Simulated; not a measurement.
**ScCl3 monolayer in a perpendicular field**

What dipole does a perpendicular field induce in the ScCl3 monolayer, and does the gap follow? A positive field points along +c.

Main program and level: unnamed code; plane-wave DFT, PBE-D3(BJ), built-in PAW.

### Step 1. Set-up

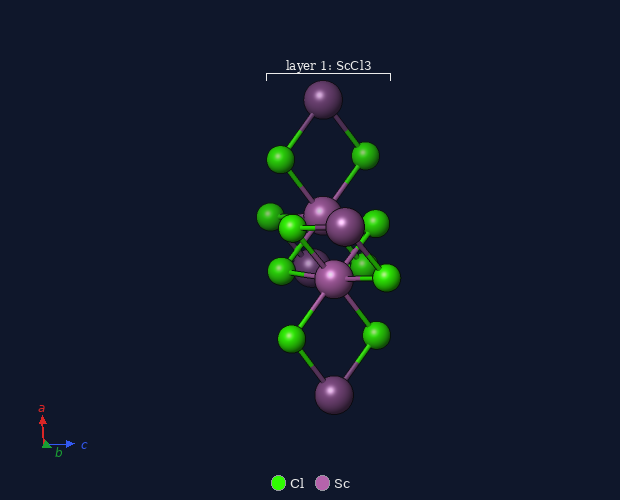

The starting structure, seen from the side, with the c axis across the page (chlorine green, scandium purple). Some periodic images of atoms are drawn too.

The cell holds 8 atoms: 6 Cl and 2 Sc. Its edges and angles: a = 6.703 Å, b = 6.702 Å, c = 37.156 Å, α = 90.0°, β = 90.0°, γ = 120.0°. Vacuum lies along c.

Structure file:

```cif
data_structure
_symmetry_space_group_name_H-M 'P 1'
_symmetry_Int_Tables_number 1
_cell_length_a 6.7025
_cell_length_b 6.7025
_cell_length_c 37.1563
_cell_angle_alpha 90.000
_cell_angle_beta 90.000
_cell_angle_gamma 120.000
_cell_volume 1445.56
loop_
_atom_site_label
_atom_site_type_symbol
_atom_site_fract_x
_atom_site_fract_y
_atom_site_fract_z
_atom_site_occupancy
Cl1 Cl 0.64000 0.00000 0.45887 1
Cl2 Cl 0.00000 0.64000 0.45887 1
Cl3 Cl 0.36000 0.36000 0.45887 1
Sc4 Sc 0.33333 0.66667 0.50000 1
Sc5 Sc 0.66667 0.33333 0.50000 1
Cl6 Cl 0.36000 0.00000 0.54113 1
Cl7 Cl 0.00000 0.36000 0.54113 1
Cl8 Cl 0.64000 0.64000 0.54113 1
```

### Step 2. Relaxation

The starting cell is a guess, so the in-plane lattice and the atoms are relaxed first, with the slab cut off from its images along the normal.

File input.yaml:

```yaml
crystal:
  lattice:
    - [6.7025, 0.0, 0.0]
    - [-3.35125, 5.8045352689, 0.0]
    - [0.0, 0.0, 37.1563400016]
  atoms:
    - { symbol: Cl, position: [0.64, 0.0, 0.458871891] }
    - { symbol: Cl, position: [0.0, 0.64, 0.458871891] }
    - { symbol: Cl, position: [0.36, 0.36, 0.458871891] }
    - { symbol: Sc, position: [0.3333333333, 0.6666666667, 0.5] }
    - { symbol: Sc, position: [0.6666666667, 0.3333333333, 0.5] }
    - { symbol: Cl, position: [0.36, 0.0, 0.541128109] }
    - { symbol: Cl, position: [0.0, 0.36, 0.541128109] }
    - { symbol: Cl, position: [0.64, 0.64, 0.541128109] }
  periodic: [true, true, false]
kpoints:
  mp_grid: { grid: [6, 6, 1] }
hamiltonian:
  xc: pbe
  dispersion: d3bj
scf:
  occupations: { method: fermi_dirac, width: 0.05 }
  convergence: { dr2_threshold: 1.0e-09 }
relax:
  f_tol: 0.004
  max_steps: 90
  cell: {}
output:
  write_potential: true
  write_density: true
  volumetric_format: npy
```

Started as:

```console
> dft run input.yaml --threads 2 --pin off --max-ram 3072MiB --backend cpu --events-out ev --progress --plain --runs-dir out
```

Numbers of over 12 decimals in the logs are rounded to 6 here.

Log:

```text
Warning: relax.cell: scf.convergence.dr2_threshold = 1e-9 eV is looser than the 4.69296250896e-10 eV advised for a relaxation that steers and ends on the stress (1e-10 eV for each atom of the cell: 8, times the square of relax.cell.stress_2d_tol = 0.05 N/m over 13.1 Å (the atoms' height at the walk's start and 5 Å past either face), 3.830e-2 GPa, over a crystal's default 0.05). What an SCF threshold leaves in a stress goes as its square root, and in the free energy as the threshold itself, and one threshold admits the most on a small cell: [figures from the program's tests cut] Set scf.convergence.dr2_threshold to 4.69296250896e-10 eV or tighter. [rest of the remark cut]
Engine: dft, aarch64-unknown-linux-gnu
Pseudopotentials: kind: paw
Pseudopotential: Cl, paw, valence charge 7, recommended cutoff 420 eV (normal), Cl.paw
Pseudopotential: Sc, paw, valence charge 11, recommended cutoff 420 eV (normal), Sc.paw
Functional definition: PBE
  parameter kappa = 0.804
  parameter beta = 0.066725
  exchange = pbe_x(kappa = kappa, mu = beta*pi^2/3)
  correlation = pbe_c(beta = beta)
Crystal: 8 atoms, lattice volume = 1445.564 Å³
Basis set: ecut = 420 eV, 28277 PW (Γ), exchange–correlation on 90×90×500 points (8 copies of the dense FFT grid, shifted against one another)
Bands: 40, of which v1, the nominal top of the filled ones, is band 32 counted from 1 (31 counted from 0)
Symmetry: 12 space group operations
Space group: P-31m (ITA 162), of the structure as read, at distance tolerance 1.1e-4 Å
k-points: 7 of 36
Non-local potential: Cl, projectors of the file, l = 0: 2, l = 1: 2, l = 2: 2
Non-local potential: Sc, projectors of the file, l = 0: 3, l = 1: 2, l = 2: 3, l = 3: 1
PAW form: soft (Blöchl's): semilocal exchange-correlation on the pseudo side does not see the compensation charge
PAW one-centre angular grid: Cl, 110 points (default); XC on 64 Gauss nodes
PAW one-centre angular grid: Sc, 590 points (default); XC on 64 Gauss nodes
Initial density: superposition of atomic densities (neutral atoms: chi_scale 0, normalization atom), corrected by the library's trained network
Initial wavefunctions: pseudopotential atomic-orbital guess
Functional: x = pbe(κ = 0.804, μ = 0.219515), c = pbe(β = 0.066725)
SCF iter   1: F=—  HF=-10766.062511 eV  |F-HF|=—  |Δ(HF+E_count)|=         —  Δρ=4.52e-4  dr2=5.58e-3  ethr=1.77e-3  ⟨swp⟩=8.4  Hψ=1335  notcnv=0
preconditioner: auto → Resta (q_TF=auto, 1.623 Å⁻¹)  ε∞=1.7  [insulator: Δε(μ)=3.348 eV  Ē_g=7.814 eV  σ=0.050 eV  W_gap=1.00  n_scr=108 (ndim 8)  ℏωp=6.8 eV  f_vac=0.816  D(μ)=0.00/eV (n_scr^D=0)  ε∞_Penn≈1.7  vacuum switching on, ρ_ref=4.4e-3 e/Å³]
SCF iter   2: F=—  HF=-10766.065939 eV  |F-HF|=—  |Δ(HF+E_count)|=   3.43e-3  Δρ=2.79e-4  dr2=2.15e-3  ethr=8.72e-6  ⟨swp⟩=3.6  Hψ=738  notcnv=0  defer=13
SCF iter   3: F=—  HF=-10766.066073 eV  |F-HF|=—  |Δ(HF+E_count)|=   1.34e-4  Δρ=1.36e-4  dr2=1.68e-4  ethr=3.37e-6  ⟨swp⟩=2.1  Hψ=386  notcnv=0  defer=13
SCF iter   4: F=—  HF=-10766.067049 eV  |F-HF|=—  |Δ(HF+E_count)|=   9.76e-4  Δρ=3.51e-5  dr2=1.80e-5  ethr=2.63e-7  ⟨swp⟩=3.3  Hψ=623  notcnv=0  defer=13
SCF iter   5: F=—  HF=-10766.067061 eV  |F-HF|=—  |Δ(HF+E_count)|=   1.25e-5  Δρ=1.06e-5  dr2=1.23e-6  ethr=2.82e-8  ⟨swp⟩=2.6  Hψ=491  notcnv=0  defer=13
SCF iter   6: F=—  HF=-10766.066807 eV  |F-HF|=—  |Δ(HF+E_count)|=   2.55e-4  Δρ=2.21e-6  dr2=6.35e-8  ethr=1.93e-9  ⟨swp⟩=2.6  Hψ=557  notcnv=0  defer=13
SCF iter   7: F=—  HF=-10766.066807 eV  |F-HF|=—  |Δ(HF+E_count)|=   9.89e-9  Δρ=7.02e-7  dr2=5.44e-9  ethr=9.93e-11  ⟨swp⟩=2.7  Hψ=555  notcnv=0  defer=13
SCF iter   8: F=-10766.066807 eV  HF=-10766.066807 eV  |F-HF|=3.01e-9  |Δ(HF+E_count)|=   3.08e-9  Δρ=2.68e-7  dr2=5.93e-10  ethr=1.56e-12  ⟨swp⟩=9.1  Hψ=1832  notcnv=0
SCF 1 converged in 8 iterations: F = -10766.066807 eV  dr2 = 5.93e-10
  greatest PAW one-centre occupation: 0.998 electrons in one spin orbital (limit 2), on the Sc atom at site 4 (counted from 0), in its partial waves of l = 0
relax step   1: F+E_penalty+E_count = -10766.06680660 eV  Δ(F+E_penalty+E_count) = +0.000e0 eV  max|allowed force component| = 1.024e0 eV/Å  Δτ_max = 0.0000 Å  P = -3.712 N/m  Ω = 1445.564 Å³  fix = [c, alpha, beta]  reactions: c -0.000 N/m  (8 SCF iters, accepted)
Crystal: 8 atoms, lattice volume = 1416.453 Å³
Basis set: ecut = 420 eV, 27641 PW (Γ), exchange–correlation on 90×90×500 points (8 copies of the dense FFT grid, shifted against one another)
Initial density: handed on by an earlier stage of this run
Initial wavefunctions: those handed on with the density
iter 1 solved again at ethr=1.80e-3 eV; its pass at ethr=3.10e-3 eV (dr2=1.15e0 eV) is discarded
SCF iter   1: F=—  HF=-10767.007567 eV  |F-HF|=—  |Δ(HF+E_count)|=         —  Δρ=5.57e-3  dr2=1.27e0  ethr=1.80e-3  ⟨swp⟩=1.3  Hψ=1551  notcnv=0
preconditioner: auto → Resta (q_TF=auto, 1.628 Å⁻¹)  ε∞=1.7  [insulator: Δε(μ)=3.471 eV  Ē_g=8.232 eV  σ=0.050 eV  W_gap=1.00  n_scr=108 (ndim 8)  ℏωp=6.8 eV  f_vac=0.826  D(μ)=0.00/eV (n_scr^D=0)  ε∞_Penn≈1.7  vacuum switching on, ρ_ref=4.9e-3 e/Å³]
SCF iter   2: F=—  HF=-10766.798874 eV  |F-HF|=—  |Δ(HF+E_count)|=   2.09e-1  Δρ=3.54e-3  dr2=3.21e-1  ethr=1.80e-3  ⟨swp⟩=3.9  Hψ=683  notcnv=0
SCF iter   3: F=—  HF=-10766.720900 eV  |F-HF|=—  |Δ(HF+E_count)|=   7.80e-2  Δρ=1.08e-3  dr2=1.18e-2  ethr=5.01e-4  ⟨swp⟩=3.0  Hψ=533  notcnv=0  defer=8
SCF iter   4: F=—  HF=-10766.719066 eV  |F-HF|=—  |Δ(HF+E_count)|=   1.83e-3  Δρ=4.14e-4  dr2=3.06e-3  ethr=1.84e-5  ⟨swp⟩=2.4  Hψ=568  notcnv=0  defer=14
SCF iter   5: F=—  HF=-10766.718349 eV  |F-HF|=—  |Δ(HF+E_count)|=   7.18e-4  Δρ=9.03e-5  dr2=1.16e-4  ethr=4.79e-6  ⟨swp⟩=3.1  Hψ=590  notcnv=0  defer=14
SCF iter   6: F=—  HF=-10766.718335 eV  |F-HF|=—  |Δ(HF+E_count)|=   1.36e-5  Δρ=2.69e-5  dr2=7.95e-6  ethr=1.81e-7  ⟨swp⟩=3.6  Hψ=635  notcnv=0  defer=14
SCF iter   7: F=—  HF=-10766.718380 eV  |F-HF|=—  |Δ(HF+E_count)|=   4.50e-5  Δρ=4.95e-6  dr2=5.33e-7  ethr=1.24e-8  ⟨swp⟩=2.3  Hψ=507  notcnv=0  defer=14
SCF iter   8: F=—  HF=-10766.718114 eV  |F-HF|=—  |Δ(HF+E_count)|=   2.67e-4  Δρ=2.50e-6  dr2=1.29e-7  ethr=8.33e-10  ⟨swp⟩=2.3  Hψ=440  notcnv=0  defer=14
SCF iter   9: F=-10766.718114 eV  HF=-10766.718114 eV  |F-HF|=9.82e-10  |Δ(HF+E_count)|=   1.27e-8  Δρ=2.29e-7  dr2=8.64e-10  ethr=1.56e-12  ⟨swp⟩=9.7  Hψ=2527  notcnv=0
SCF 2 converged in 9 iterations: F = -10766.718114 eV  dr2 = 8.64e-10
[...]
SCF iter   3: F=—  HF=-10766.849260 eV  |F-HF|=—  |Δ(HF+E_count)|=   4.41e-3  Δρ=4.06e-4  dr2=1.87e-3  ethr=3.29e-5  ⟨swp⟩=2.3  Hψ=465  notcnv=0
SCF iter   4: F=—  HF=-10766.848958 eV  |F-HF|=—  |Δ(HF+E_count)|=   3.02e-4  Δρ=8.16e-5  dr2=8.86e-5  ethr=2.93e-6  ⟨swp⟩=3.4  Hψ=578  notcnv=0
SCF iter   5: F=—  HF=-10766.848936 eV  |F-HF|=—  |Δ(HF+E_count)|=   2.16e-5  Δρ=2.29e-5  dr2=1.05e-5  ethr=1.38e-7  ⟨swp⟩=2.7  Hψ=490  notcnv=0
SCF iter   6: F=—  HF=-10766.848930 eV  |F-HF|=—  |Δ(HF+E_count)|=   6.24e-6  Δρ=1.10e-5  dr2=3.67e-6  ethr=1.65e-8  ⟨swp⟩=2.7  Hψ=532  notcnv=0
SCF iter   7: F=—  HF=-10766.848666 eV  |F-HF|=—  |Δ(HF+E_count)|=   2.64e-4  Δρ=2.65e-6  dr2=2.12e-7  ethr=5.74e-9  ⟨swp⟩=2.3  Hψ=411  notcnv=0
SCF iter   8: F=-10766.848666 eV  HF=-10766.848666 eV  |F-HF|=1.82e-9  |Δ(HF+E_count)|=   3.28e-8  Δρ=2.91e-7  dr2=5.84e-10  ethr=1.56e-12  ⟨swp⟩=10.0  Hψ=2460  notcnv=0
SCF 3 converged in 8 iterations: F = -10766.848666 eV  dr2 = 5.84e-10
relax step   3: F+E_penalty+E_count = -10766.84866641 eV  Δ(F+E_penalty+E_count) = -1.306e-1 eV  max|allowed force component| = 3.939e-2 eV/Å  Δτ_max = 0.0741 Å  P = -0.872 N/m  Ω = 1374.422 Å³  energy of the carried Pulay correction = +4.503e-4 eV  fix = [c, alpha, beta]  reactions: c -0.000 N/m  (8 SCF iters, accepted)
[...]
relax step   4: F+E_penalty+E_count = -10766.89015275 eV  Δ(F+E_penalty+E_count) = -4.149e-2 eV  max|allowed force component| = 5.014e-2 eV/Å  Δτ_max = 0.0311 Å  P = -0.267 N/m  Ω = 1326.573 Å³  energy of the carried Pulay correction = +7.661e-4 eV  fix = [c, alpha, beta]  reactions: c -0.000 N/m  (8 SCF iters, accepted)
[...]
relax step   5: F+E_penalty+E_count = -10766.89742930 eV  Δ(F+E_penalty+E_count) = -7.277e-3 eV  max|allowed force component| = 1.843e-2 eV/Å  Δτ_max = 0.0292 Å  P = -0.061 N/m  Ω = 1309.772 Å³  energy of the carried Pulay correction = +8.796e-4 eV  fix = [c, alpha, beta]  reactions: c -0.000 N/m  (7 SCF iters, accepted)
[...]
relax step   6: F+E_penalty+E_count = -10766.89805549 eV  Δ(F+E_penalty+E_count) = -6.262e-4 eV  max|allowed force component| = 1.023e-3 eV/Å  Δτ_max = 0.0108 Å  P = -0.009 N/m  Ω = 1305.865 Å³  energy of the carried Pulay correction = +9.063e-4 eV  fix = [c, alpha, beta]  reactions: c -0.000 N/m  (8 SCF iters, accepted)
Initial wavefunctions: pseudopotential atomic-orbital guess (no wavefunctions were taken with the density)
iter 1 solved again at ethr=6.39e-8 eV; its pass at ethr=3.10e-3 eV (dr2=4.09e-5 eV) is discarded
SCF iter   1: F=—  HF=-10766.897482 eV  |F-HF|=—  |Δ(HF+E_count)|=         —  Δρ=3.18e-5  dr2=1.63e-6  ethr=6.39e-8  ⟨swp⟩=5.6  Hψ=2656  notcnv=0
preconditioner: auto → Resta (q_TF=auto, 1.650 Å⁻¹)  ε∞=1.7  [insulator: Δε(μ)=3.866 eV  Ē_g=8.758 eV  σ=0.050 eV  W_gap=1.00  n_scr=108 (ndim 8)  ℏωp=7.1 eV  f_vac=0.820  D(μ)=0.00/eV (n_scr^D=0)  ε∞_Penn≈1.7  vacuum switching on, ρ_ref=5.6e-3 e/Å³]
SCF iter   2: F=—  HF=-10766.897180 eV  |F-HF|=—  |Δ(HF+E_count)|=   3.02e-4  Δρ=1.59e-5  dr2=4.13e-7  ethr=2.55e-9  ⟨swp⟩=2.0  Hψ=504  notcnv=0
SCF iter   3: F=—  HF=-10766.897181 eV  |F-HF|=—  |Δ(HF+E_count)|=   6.71e-7  Δρ=2.11e-6  dr2=8.45e-8  ethr=6.45e-10  ⟨swp⟩=2.0  Hψ=448  notcnv=0
SCF iter   4: F=—  HF=-10766.897181 eV  |F-HF|=—  |Δ(HF+E_count)|=   1.63e-8  Δρ=7.83e-7  dr2=9.20e-9  ethr=1.32e-10  ⟨swp⟩=3.0  Hψ=532  notcnv=0
SCF iter   5: F=-10766.897181 eV  HF=-10766.897181 eV  |F-HF|=5.49e-10  |Δ(HF+E_count)|=  8.77e-10  Δρ=2.28e-7  dr2=2.28e-10  ethr=1.56e-12  ⟨swp⟩=11.4  Hψ=2169  notcnv=0
SCF 7 converged in 5 iterations: F = -10766.897181 eV  dr2 = 2.28e-10
relax step   7: F+E_penalty+E_count = -10766.89718061 eV  Δ(F+E_penalty+E_count) = +8.749e-4 eV  max|allowed force component| = 9.320e-4 eV/Å  Δτ_max = 0.0000 Å  P = -0.009 N/m  Ω = 1305.865 Å³  fix = [c, alpha, beta]  reactions: c -0.000 N/m  stress off target by 9.36e-3 N/m on what of the cell is left free  SCF on the basis re-selected at this cell (its energy is not comparable with the rows above)  (5 SCF iters)
basis re-selected at this cell: Δ(F+E_penalty+E_count) = +8.749e-4 eV, ΔP = -0.000 N/m vs the last step (what re-selecting the basis moved, of the pressure what is left beyond the Pulay correction that the steps carried, after the strain that the cell walked since its last selection, with what the two solves' SCF thresholds leave and, on support functions, any second-order correction that the steps lacked; it is no m [...]
WARN: The output density's exchange-correlation potential varies sharply where the density is thin. Do not read a vacuum level from v_tot or v_xc, or from such a field of the output density. On a cell that repeats whose density bears no net charge and no dipole along the vacuum's axis use v_es (v_loc + v_h of the components); under efield.dipole_correction with no amplitude use v_es + v_field, which holds any externa [...]
SCF converged after 5 iterations
Free energy (F): -10766.897181 eV
Harris-Foulkes:  -10766.897181 eV  (|F-HF|=5.49e-10)
Internal energy: -10766.897181 eV  (E = F + TS)
E sigma→0 (E₀):  -10766.897181 eV
Fermi energy:    -6.230628 eV
--- Per-component energies (eV) ---
  E_band       = -1231.250561
  E_kinetic    = 1488.848287
  E_local      = -86396.814398  (includes V_loc(G=0)·N_el)
  E_nonlocal   = 328.514921
  E_hartree    = 42274.829489
  E_xc         = -853.573721
  E_vxc        = -993.111186  (∫ρ·V_xc dr)
  E_paw        = -5863.554290  (= ΣΔE_a)
  E_vpaw       = -208.347988  (= ΣTr[D̂ρ^β])
  E_aug_tail   = 0.000563  (compensation charges beyond the density's cutoff)
  E_ewald      = 38256.073129
  E_disp       = -1.221162  (pairwise vdW)
  E_smearing   = -0.000000  (= −TS)
  E_closure    = -0.000000  (closes the sum)
  Σ components = -10766.897181   (vs F -10766.897181, Δ=0.00e0)
--- Forces (eV/Å), atoms counted from 1 ---
  atom   1  Cl     0.00049351    -0.00000000     0.00093202
  atom   2  Cl    -0.00024675     0.00042739     0.00093202
  atom   3  Cl    -0.00024675    -0.00042739     0.00093202
  atom   4  Sc    -0.00000000     0.00000000    -0.00000000
  atom   5  Sc    -0.00000000    -0.00000000     0.00000000
  atom   6  Cl    -0.00049351    -0.00000000    -0.00093202
  atom   7  Cl     0.00024675    -0.00042739    -0.00093202
  atom   8  Cl     0.00024675     0.00042739    -0.00093202
  max |Σ_I F_I| component: 3.96e-18 eV/Å
--- 2D stress c σ (N/m, compression-positive) ---
       -0.009357       0.000000      -0.000000
        0.000000      -0.009357       0.000000
       -0.000000       0.000000      -0.000000
  P = ½ c Tr σ = -0.0094 N/m
--- Band table (eV; the first three rows and the last of 7) ---
  k-point 0: bands = [... 28 lower, -8.3254, -8.3254, -8.1583, -8.1583, -3.9650, -3.9650, -3.9418, -3.8904, ... 4 higher]
  k-point 1: bands = [... 28 lower, -8.4136, -8.3459, -8.2990, -8.2017, -4.0763, -4.0274, -3.9509, -3.7442, ... 4 higher]
  k-point 2: bands = [... 28 lower, -8.6115, -8.4107, -8.2642, -8.2046, -4.2033, -4.1727, -3.9207, -3.7913, ... 4 higher]
  k-point 6: bands = [... 28 lower, -8.5651, -8.4597, -8.3060, -8.3060, -4.2769, -4.2769, -3.9970, -3.7725, ... 4 higher]
--- Relaxed structure (6 steps of the walk, 6 accepted, 1 SCFs on fresh bases) ---
  F+E_penalty+E_count = -10766.89718061 eV   max|allowed force component| = 9.320e-4 eV/Å   (the final SCF, on the basis selected at the relaxed cell)
  cell:  # Å, volume = 1305.8646 Å³
    - [6.370409, 0, 0]
    - [-3.185204, 5.516936, 0]
    - [0, 0, 37.1563400016]
  atoms:
    - { symbol: Cl, position: [0.641193, 0, 0.461696] }
    - { symbol: Cl, position: [-1.1102230246251565e-16, 0.641193, 0.461696] }
    - { symbol: Cl, position: [0.358807, 0.358807, 0.461696] }
    - { symbol: Sc, position: [0.333333, 0.666667, 0.5] }
    - { symbol: Sc, position: [0.666667, 0.333333, 0.5] }
    - { symbol: Cl, position: [0.358807, 1.2668096051620083e-18, 0.538304] }
    - { symbol: Cl, position: [2.7755575615628914e-17, 0.358807, 0.538304] }
    - { symbol: Cl, position: [0.641193, 0.641193, 0.538304] }
```

Elapsed: 89 s, on 2 threads of Arm Neoverse V2, shared host; peak memory 1.5 GiB; 2.9 min of CPU time.

Relaxation path:

```csv
step,energy less that of the first step (eV),largest force component (eV/Å),volume (Å³)
1,0.0000,1.0243,1445.56
2,-0.6513,0.3836,1416.45
3,-0.7819,0.0394,1374.42
4,-0.8233,0.0501,1326.57
5,-0.8306,0.0184,1309.77
6,-0.8312,0.0010,1305.86
7*,-0.8304,0.0009,1305.86
```

Relaxation steps marked * repeat the geometry before them on a plane-wave basis chosen anew for their cell, so energy and pressure can jump there.

The run keeps the 12 symmetry operations that it works with, so distortions that break them were not tested.

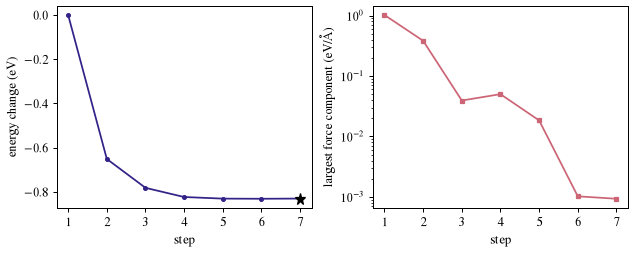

Energy and largest force along the relaxation. Stars mark steps on a basis chosen anew.

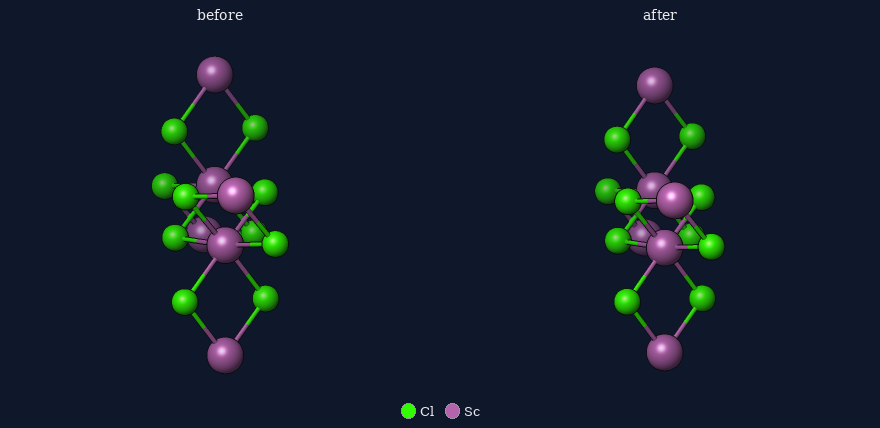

The structure before and after the relaxation, drawn at the same scale.

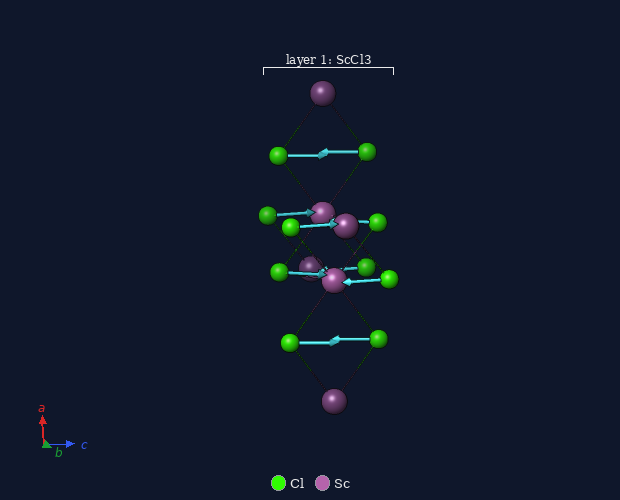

Displacements in the relaxation, exaggerated, measured against the changing cell; the longest in the cell stands for 0.11 Å. Some periodic images of atoms are drawn too.

```csv
cell as run,before,after,change
a (Å),6.703,6.370,-5.0 %
b (Å),6.702,6.370,-5.0 %
```

The atoms that moved most (Å, along periodic axes as changes of fractional coordinates times the final cell, across vacuum about the mean position):

```csv
atom,dx,dy,dz,length
Cl6,-0.008,0.000,-0.105,0.105
Cl7,0.004,-0.007,-0.105,0.105
Cl8,0.004,0.007,-0.105,0.105
Cl1,0.008,0.000,0.105,0.105
Cl3,-0.004,-0.007,0.105,0.105
Cl2,-0.004,0.007,0.105,0.105
```

Numbers from this step:

* gap on the k-mesh: 3.866 eV

The lattice constant a goes from 6.703 to 6.370 Å.

(Part 1 of 2 ends here.)

[Logs are printed without paths, hosts, clocks, repeated set-up lines and the standing remarks that a program may print on its own settings, such as how far it seeks lower states.]

[Hosts, paths, dates, database ids (printed as entryN), source tags and the programs' standing remarks are cut or masked in the printed files.]

[Maps of the electrostatic potential energy from the program leave out the sawtooth potential of an applied field or a dipole correction, so their vacuum need not be flat; planar profiles and work functions include it.]
